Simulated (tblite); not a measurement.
## Run report: C₆H₄F₃N, geometry relaxation

- system: C₆H₄F₃N
- method: GFN2-xTB geometry optimisation, gas phase (tblite 0.8.0)

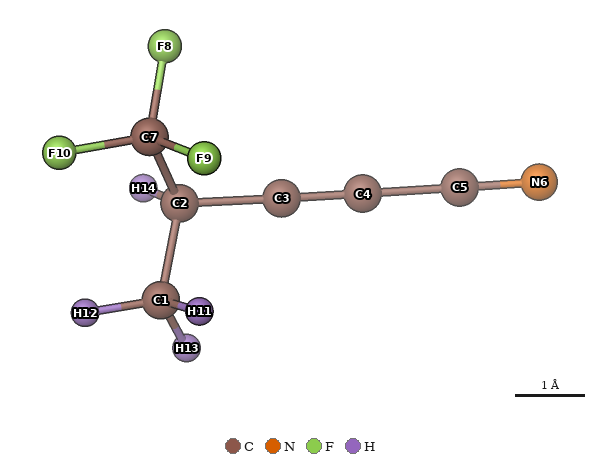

Figure 1. The input geometry (ball-and-stick view, seen at a tilt; atoms are numbered from 1 in the order of the input). Bond lengths as drawn: C–C 1.19 to 1.53 Å, C–F 1.37 to 1.39 Å, C–H 1.08 to 1.13 Å and C–N 1.17 Å.

## Input
```
{"job": {"kind": "relax", "xc": "GFN2-xTB", "basis": "xTB"}, "charge": 0, "multiplicity": 1}
C     -1.537600    -0.581000     0.289300
C     -0.456200     0.328500    -0.238300
C      0.820000    -0.413100    -0.014800
C      1.847300    -1.000600     0.125900
C      3.072900    -1.693600     0.323900
N      4.089100    -2.265800     0.447600
C     -0.460500     1.607100     0.593900
F      0.504300     2.505300     0.215200
F     -0.169300     1.199900     1.891700
F     -1.716100     2.174300     0.613800
H     -1.327600    -0.783100     1.352200
H     -2.567900    -0.120200     0.203800
H     -1.490700    -1.523900    -0.265000
H     -0.608400     0.565500    -1.281200
```

The first line tells a small driver script what to run in tblite; the rest is the geometry in Å.

Hardware: 1 CPU thread, shared host.

Command:
```bash
OMP_NUM_THREADS=1 python <driver script> task.json out
```

## Log
```
step      E/eV     max force
  0    -867.97429    3.504
  1    -867.92338    6.536
  2    -868.26119    2.154
  3    -868.14272    6.725
  4    -868.34844    0.530
  5    -868.36909    0.414
  6    -868.39562    0.318
  7    -868.40285    0.286
  8    -868.41449    0.167
  9    -868.41693    0.148
 10    -868.41950    0.141
 11    -868.42191    0.116
 12    -868.42430    0.134
 13    -868.42611    0.117
 14    -868.42777    0.096
 15    -868.42930    0.097
 16    -868.43046    0.083
 17    -868.43115    0.084
 18    -868.43164    0.073
 19    -868.43214    0.050
 20    -868.43258    0.045
 21    -868.43288    0.043
 22    -868.43308    0.045
 23    -868.43327    0.032
 24    -868.43346    0.029
 25    -868.43359    0.027
 26    -868.43368    0.028
 27    -868.43378    0.032
 28    -868.43393    0.037
 29    -868.43412    0.040
 30    -868.43430    0.031
 31    -868.43446    0.028
 32    -868.43463    0.034
 33    -868.43486    0.044
 34    -868.43511    0.044
 35    -868.43531    0.036
 36    -868.43548    0.031
 37    -868.43563    0.028
 38    -868.43578    0.032
 39    -868.43589    0.029
 40    -868.43597    0.022
 41    -868.43605    0.024
 42    -868.43615    0.025
 43    -868.43627    0.028
 44    -868.43636    0.022
 45    -868.43645    0.025
 46    -868.43654    0.025
 47    -868.43666    0.028
 48    -868.43677    0.026
 49    -868.43685    0.021
 50    -868.43690    0.021
 51    -868.43694    0.014
 52    -868.43696    0.011
 53    -868.43697    0.009
```

## Trajectory as extended XYZ (Å, eV, eV/Å), 8 of the 54 frames kept, from step=0 to step=53
```
14
Properties=species:S:1:pos:R:3:forces:R:3 step=0 energy=-867.97429
C    -1.5376   -0.5810    0.2893   -1.3230  -0.2660   0.3760
C    -0.4562    0.3285   -0.2383    1.1370  -0.4950   0.3330
C     0.8200   -0.4131   -0.0148   -1.8880   1.6250  -0.7210
C     1.8473   -1.0006    0.1259    3.0310  -1.6700   0.5480
C     3.0729   -1.6936    0.3239    0.8770  -0.5460  -0.0400
N     4.0891   -2.2658    0.4476   -2.8640   1.6130  -0.3060
C    -0.4605    1.6071    0.5939    0.2730  -0.2510   0.9080
F     0.5043    2.5053    0.2152   -1.4480  -0.7030   0.5640
F    -0.1693    1.1999    1.8917   -0.3230   1.1880  -1.0400
F    -1.7161    2.1743    0.6138    1.8050  -0.1830   0.0010
H    -1.3276   -0.7831    1.3522   -0.2980  -0.0460  -0.3940
H    -2.5679   -0.1202    0.2038    1.1570  -0.5590   0.0130
H    -1.4907   -1.5239   -0.2650   -0.2710   0.1930   0.1760
H    -0.6084    0.5655   -1.2812    0.1340   0.1010  -0.4190
14
Properties=species:S:1:pos:R:3:forces:R:3 step=8 energy=-868.41449
C    -1.5441   -0.6175    0.2948   -0.0540  -0.0230   0.0070
C    -0.4259    0.2930   -0.2238   -0.0010   0.0430   0.0860
C     0.8474   -0.3713   -0.0784   -0.0400   0.0080   0.0150
C     1.8575   -0.9928    0.1347    0.1140  -0.0150  -0.0240
C     3.0291   -1.6669    0.3050    0.0090   0.0400  -0.0100
N     4.0183   -2.2306    0.4457    0.0760  -0.0690   0.0200
C    -0.4306    1.5662    0.6303   -0.0440   0.0960  -0.0160
F     0.4518    2.4876    0.2282    0.1360  -0.0950  -0.0220
F    -0.1695    1.2985    1.9178    0.0200   0.0750  -0.0790
F    -1.6263    2.1711    0.5968   -0.0840  -0.0150   0.0130
H    -1.3754   -0.8165    1.3519   -0.0370  -0.1110  -0.0330
H    -2.5120   -0.1358    0.1858   -0.0150   0.0230  -0.0570
H    -1.5467   -1.5532   -0.2557   -0.0070  -0.0300   0.0210
H    -0.5743    0.5676   -1.2753   -0.0710   0.0740   0.0780
14
Properties=species:S:1:pos:R:3:forces:R:3 step=15 energy=-868.42930
C    -1.5546   -0.6300    0.2944   -0.0290  -0.0350   0.0090
C    -0.4295    0.2851   -0.2007   -0.0140   0.0580   0.0600
C     0.8524   -0.3701   -0.0696   -0.0390  -0.0220  -0.0030
C     1.8793   -0.9743    0.1182    0.0280   0.0110  -0.0070
C     3.0458   -1.6575    0.2966   -0.0120   0.0250  -0.0130
N     4.0207   -2.2429    0.4517    0.0340  -0.0170   0.0010
C    -0.4286    1.5696    0.6344    0.0120   0.0740   0.0610
F     0.4757    2.4595    0.2067    0.0270   0.0000  -0.0590
F    -0.1649    1.3464    1.9262   -0.0010  -0.0500   0.0360
F    -1.6204    2.1830    0.5886    0.0030   0.0110  -0.0380
H    -1.4079   -0.8634    1.3469   -0.0260   0.0350   0.0220
H    -2.5138   -0.1352    0.1642   -0.0180  -0.0240   0.0270
H    -1.5568   -1.5634   -0.2595    0.0140  -0.0030  -0.0860
H    -0.5980    0.5926   -1.2402    0.0230  -0.0640  -0.0110
14
Properties=species:S:1:pos:R:3:forces:R:3 step=23 energy=-868.43327
C    -1.5639   -0.6359    0.2959   -0.0140  -0.0030   0.0010
C    -0.4343    0.2819   -0.1835   -0.0030   0.0250   0.0000
C     0.8464   -0.3772   -0.0560   -0.0140   0.0060   0.0220
C     1.8892   -0.9602    0.1099    0.0050  -0.0120   0.0110
C     3.0532   -1.6481    0.2878   -0.0060   0.0100   0.0010
N     4.0215   -2.2426    0.4500    0.0250   0.0020  -0.0130
C    -0.4243    1.5745    0.6387    0.0050   0.0210   0.0180
F     0.4903    2.4477    0.1961    0.0130  -0.0040  -0.0100
F    -0.1647    1.3616    1.9330   -0.0040  -0.0200   0.0150
F    -1.6093    2.1997    0.5812    0.0050   0.0030  -0.0180
H    -1.4305   -0.8770    1.3482    0.0040  -0.0190  -0.0010
H    -2.5256   -0.1463    0.1655   -0.0070   0.0160  -0.0040
H    -1.5538   -1.5559   -0.2818   -0.0120  -0.0190   0.0100
H    -0.5948    0.5773   -1.2271    0.0020  -0.0050  -0.0320
14
Properties=species:S:1:pos:R:3:forces:R:3 step=30 energy=-868.43430
C    -1.5705   -0.6369    0.2944   -0.0050  -0.0010   0.0160
C    -0.4367    0.2804   -0.1794   -0.0160  -0.0200  -0.0140
C     0.8420   -0.3795   -0.0386    0.0050  -0.0060  -0.0180
C     1.8872   -0.9605    0.1183   -0.0060   0.0000   0.0180
C     3.0558   -1.6418    0.2872    0.0170  -0.0080  -0.0010
N     4.0304   -2.2303    0.4344    0.0160   0.0060  -0.0060
C    -0.4222    1.5769    0.6380   -0.0050  -0.0230  -0.0040
F     0.5034    2.4398    0.1969    0.0020  -0.0190   0.0150
F    -0.1710    1.3587    1.9335   -0.0090   0.0220   0.0050
F    -1.5999    2.2139    0.5723    0.0030  -0.0060  -0.0040
H    -1.4366   -0.8871    1.3443   -0.0040   0.0110   0.0220
H    -2.5306   -0.1428    0.1669    0.0050   0.0040  -0.0020
H    -1.5643   -1.5580   -0.2830   -0.0030   0.0270  -0.0150
H    -0.5876    0.5667   -1.2273   -0.0010   0.0130  -0.0120
14
Properties=species:S:1:pos:R:3:forces:R:3 step=38 energy=-868.43578
C    -1.5817   -0.6348    0.2962   -0.0050  -0.0010   0.0020
C    -0.4385    0.2717   -0.1751   -0.0160  -0.0270  -0.0020
C     0.8381   -0.3928   -0.0290    0.0020  -0.0030   0.0050
C     1.8850   -0.9667    0.1448   -0.0100   0.0090  -0.0230
C     3.0665   -1.6325    0.2881    0.0110  -0.0040  -0.0020
N     4.0564   -2.2024    0.4025   -0.0030   0.0080   0.0080
C    -0.4194    1.5710    0.6374    0.0080  -0.0220  -0.0120
F     0.5287    2.4130    0.2042   -0.0070   0.0200   0.0240
F    -0.1934    1.3605    1.9388   -0.0050   0.0050  -0.0080
F    -1.5861    2.2256    0.5481    0.0190  -0.0050  -0.0120
H    -1.4495   -0.8919    1.3453   -0.0040   0.0030  -0.0080
H    -2.5365   -0.1293    0.1725    0.0100   0.0100   0.0030
H    -1.5877   -1.5498   -0.2907   -0.0010   0.0070   0.0090
H    -0.5824    0.5579   -1.2252    0.0010   0.0000   0.0170
14
Properties=species:S:1:pos:R:3:forces:R:3 step=45 energy=-868.43645
C    -1.5900   -0.6328    0.2991    0.0120   0.0130  -0.0030
C    -0.4387    0.2640   -0.1714    0.0040  -0.0010  -0.0040
C     0.8347   -0.4050   -0.0241    0.0110   0.0070  -0.0040
C     1.8874   -0.9699    0.1429   -0.0010  -0.0010  -0.0110
C     3.0746   -1.6259    0.2842    0.0070  -0.0030  -0.0100
N     4.0713   -2.1845    0.3939    0.0010   0.0010   0.0120
C    -0.4152    1.5661    0.6365   -0.0060  -0.0060   0.0010
F     0.5431    2.4043    0.2187    0.0000  -0.0150  -0.0090
F    -0.2087    1.3588    1.9413   -0.0210  -0.0020   0.0050
F    -1.5765    2.2268    0.5250    0.0010   0.0130   0.0150
H    -1.4599   -0.8936    1.3476   -0.0050   0.0030  -0.0120
H    -2.5382   -0.1144    0.1768    0.0050  -0.0120   0.0030
H    -1.6037   -1.5456   -0.2913   -0.0130   0.0120   0.0170
H    -0.5810    0.5511   -1.2212    0.0050  -0.0080  -0.0010
14
Properties=species:S:1:pos:R:3:forces:R:3 step=53 energy=-868.43697
C    -1.5947   -0.6294    0.3017    0.0050   0.0010  -0.0010
C    -0.4380    0.2589   -0.1703    0.0000   0.0010  -0.0020
C     0.8362   -0.4099   -0.0235   -0.0030  -0.0020   0.0000
C     1.8913   -0.9737    0.1321   -0.0020   0.0040  -0.0010
C     3.0828   -1.6220    0.2766   -0.0030   0.0040   0.0010
N     4.0837   -2.1711    0.3960   -0.0050   0.0000   0.0010
C    -0.4153    1.5619    0.6366   -0.0010  -0.0010   0.0010
F     0.5543    2.3918    0.2293    0.0040  -0.0070   0.0030
F    -0.2289    1.3537    1.9444    0.0030  -0.0030   0.0020
F    -1.5698    2.2325    0.5124    0.0000   0.0040  -0.0050
H    -1.4661   -0.8911    1.3498    0.0020   0.0020  -0.0020
H    -2.5387   -0.1030    0.1811    0.0030  -0.0060   0.0020
H    -1.6202   -1.5423   -0.2873    0.0010   0.0000   0.0030
H    -0.5774    0.5432   -1.2212   -0.0040   0.0030  -0.0020
```

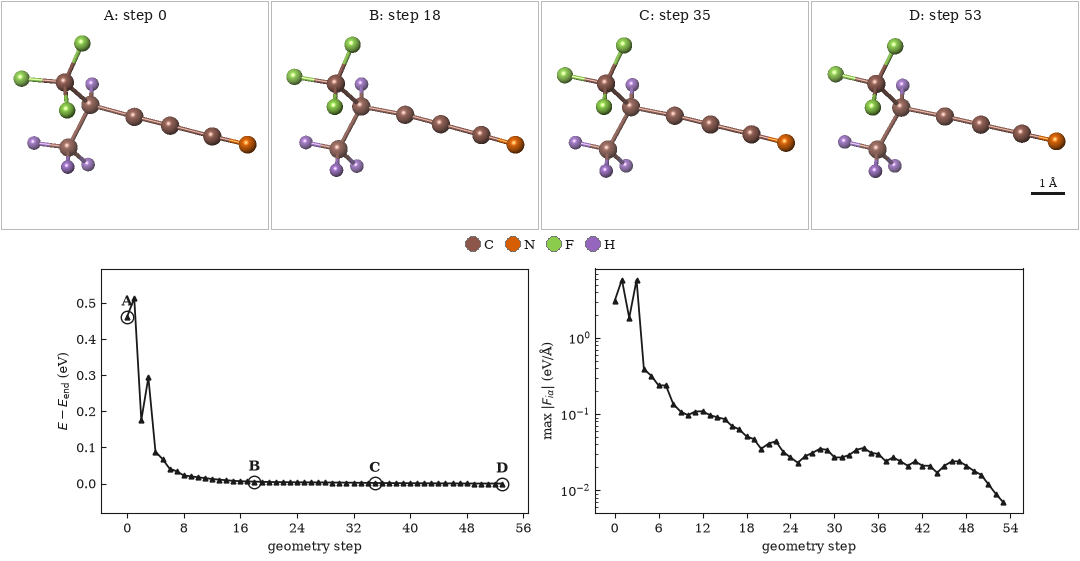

Figure 2. Frames of the relaxation (ball-and-stick view, seen at a tilt) above the curves, on which the letters mark them (steps are counted from 0).

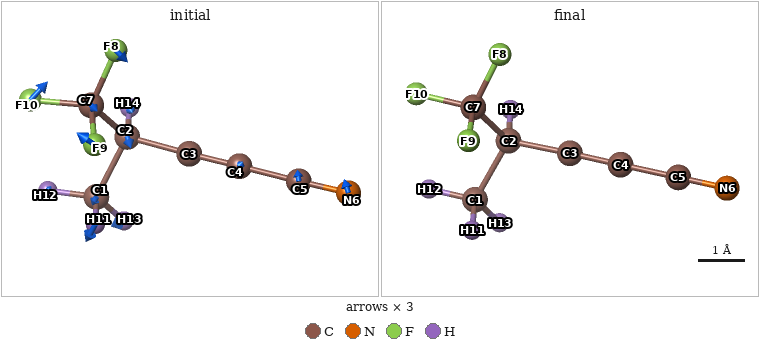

Figure 3. Before (left) and after (right) the relaxation, at one scale (ball-and-stick view, seen at a tilt). The blue arrows give the displacements, magnified 3 times. The atom that moves furthest after the best rigid fit is F10 (0.19 Å). By element the largest moves are F 0.19 Å, H 0.18 Å, N 0.11 Å, C 0.10 Å. Among the contacts that change: C4–C5 1.422 → 1.364 Å, C7–F9 1.391 → 1.337 Å, C2–C3 1.493 → 1.447 Å, C1–H12 1.132 → 1.088 Å. Among the angles that change: C2–C7–F9 105.2° → 112.6°, C1–C2–C3 105.1° → 111.4°, F8–C7–F10 112.1° → 106.6°. Over 53 geometry steps the energy falls by 0.463 eV. The largest force component goes from 3 to 0.007 eV/Å. (Atoms are counted from 1 in the order of the input.)

## Summary

- outcome: converged
- total energy: −868.4370 eV
- wall time: 0.98 s
- peak memory: 0.18 GiB

Hardware used: one thread of Intel Xeon at 2.5 GHz. The machine was shared with other jobs.
